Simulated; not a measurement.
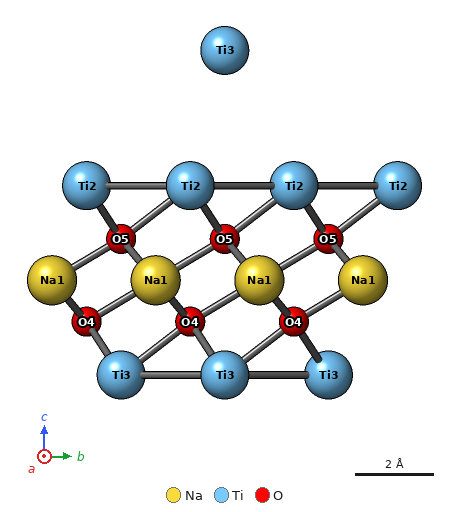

Solid NaTi$_{2}$O$_{2}$ (a generated structure, set up in P-3m1) (coarse preliminary run), before the relaxation. Style: ball-and-stick. Shown: the atoms within 5.0 Å of the atom that moves most (axes of the cell of the calculation), along the a axis.

The calculation used DFT PBE, scalar-relativistic, plane waves, PAW.

Input
```yaml
crystal:
  lattice:
    - [3.10791237, 0.0, 0.0]
    - [-1.55395619, 2.69153107, 0.0]
    - [0.0, 0.0, 8.42639275]
  atoms:
    - { symbol: Na, position: [0.0, 0.0, 0.0] }
    - { symbol: Ti, position: [0.66666667, 0.33333333, 0.291724], spin: 1.0 }
    - { symbol: Ti, position: [0.33333333, 0.66666667, 0.708276], spin: 1.0 }
    - { symbol: O, position: [0.66666667, 0.33333333, 0.87261599] }
    - { symbol: O, position: [0.33333333, 0.66666667, 0.12738401] }
basis:
  ecutwfc: 420
kpoints:
  mp_grid: { grid: [6, 6, 2] }
hamiltonian:
  xc: pbe
scf:
  occupations: { method: gaussian, width: 0.1 }
  lower_state_search: "off"
output:
  forces: true
  stress: true
  eigenvalues: true
  populations: true
magnetization:
  spin_polarized: true
relax:
  adjacent_minimum: "off"
  f_tol: 0.04
  max_steps: 70
  cell: { stress_tol: 0.4 }
```

Command:
```bash
dft run input.yaml --threads 1 --pin off --max-ram 2560MiB --backend cpu --events-out ev --progress --plain --runs-dir out
```

> What does the optimiser find from here?

The largest moves relative to the cell, 0.62 Å, are those of O4 and O5. O5 goes along +c. By element the largest moves are O 0.62 Å, Ti 0.46 Å. Na stays in place. The drawn cell changes as follows: a = b 3.108 → 2.991 Å (−3.8 %), c 8.426 → 7.899 Å (−6.3 %); the volume changes by −13.2 %. Some distances before and after: Ti2–Ti3 3.942 → 2.937 Å, Na1–O4 2.091 → 2.373 Å, Na1–Ti2 3.043 → 3.257 Å, Ti2–O5 2.267 → 2.066 Å. Among the angles between lasting bonds that change: O4–Na1–O4 96.0° → 78.1°, O4–Na1–O5 84.0° → 101.9°, Na1–O4–Na1 96.0° → 78.1°. The space group stays P-3m1 (No. 164). Over 7 accepted moves (10 points after the start) the energy falls by 3.583 eV per cell of the calculation. The largest force component goes from 5.4 to 0.0005 eV/Å. Pressure: −7.20 GPa at the start and 0.00 GPa at the end. The line search rejected the trial step at point 4 of the run, counted from 0. At 2 points the geometry stayed and the basis and grid were re-selected for the new cell (energy shift of 11.0 meV per cell of the calculation at most each time). The program noted that the starting moments weren't kept.

Step by step:

```json
{"step": "0", "E − E(0), meV/atom": "0.00", "largest force component, eV/Å": "5.4152", "pressure, GPa": "-7.20", "volume, Å³/atom": "14.097", "note": ""}
{"step": "1", "E − E(0), meV/atom": "-348.18", "largest force component, eV/Å": "3.0137", "pressure, GPa": "-3.67", "volume, Å³/atom": "13.307", "note": ""}
{"step": "2", "E − E(0), meV/atom": "-568.57", "largest force component, eV/Å": "1.3824", "pressure, GPa": "-0.70", "volume, Å³/atom": "12.632", "note": ""}
{"step": "3", "E − E(0), meV/atom": "-691.87", "largest force component, eV/Å": "0.8286", "pressure, GPa": "-0.84", "volume, Å³/atom": "12.165", "note": ""}
{"step": "4", "E − E(0), meV/atom": "-635.11", "largest force component, eV/Å": "2.9057", "pressure, GPa": "7.95", "volume, Å³/atom": "11.658", "note": "rejected"}
{"step": "5", "E − E(0), meV/atom": "-715.75", "largest force component, eV/Å": "0.3547", "pressure, GPa": "0.16", "volume, Å³/atom": "12.153", "note": ""}
{"step": "6", "E − E(0), meV/atom": "-718.76", "largest force component, eV/Å": "0.0350", "pressure, GPa": "0.67", "volume, Å³/atom": "12.211", "note": ""}
{"step": "7", "E − E(0), meV/atom": "-718.71", "largest force component, eV/Å": "0.0114", "pressure, GPa": "-0.07", "volume, Å³/atom": "12.276", "note": ""}
{"step": "8", "E − E(0), meV/atom": "-716.52", "largest force component, eV/Å": "0.0117", "pressure, GPa": "-0.39", "volume, Å³/atom": "12.276", "note": "same geometry, new basis"}
{"step": "9", "E − E(0), meV/atom": "-716.66", "largest force component, eV/Å": "0.0005", "pressure, GPa": "0.01", "volume, Å³/atom": "12.237", "note": ""}
{"step": "10", "E − E(0), meV/atom": "-716.54", "largest force component, eV/Å": "0.0005", "pressure, GPa": "0.00", "volume, Å³/atom": "12.237", "note": "same geometry, new basis"}
```

Final geometry:

```
Na Ti O
1.0
     2.99076    0.00000    0.00000
    -1.49538    2.59008    0.00000
     0.00000    0.00000    7.89884
Na Ti O
1 2 2
Direct
  0.00000 0.00000 0.00000
  0.66667 0.33333 0.34959
  0.33333 0.66667 0.65041
  0.66667 0.33333 0.79396
  0.33333 0.66667 0.20604
```

After the run, drawn alike:

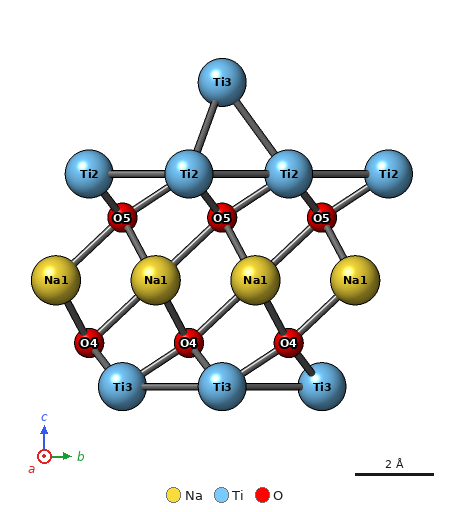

Limits of the set-up: the k-point mesh may be coarse for a cell with partly filled bands.

The PBE cell relaxation behind this (5 atoms in its input) took 36 s (wall time) on one thread of Intel Xeon 6975P-C (Granite Rapids), with a peak memory of 0.44 GiB. The host was shared, so the time is rough. The program was a development build.
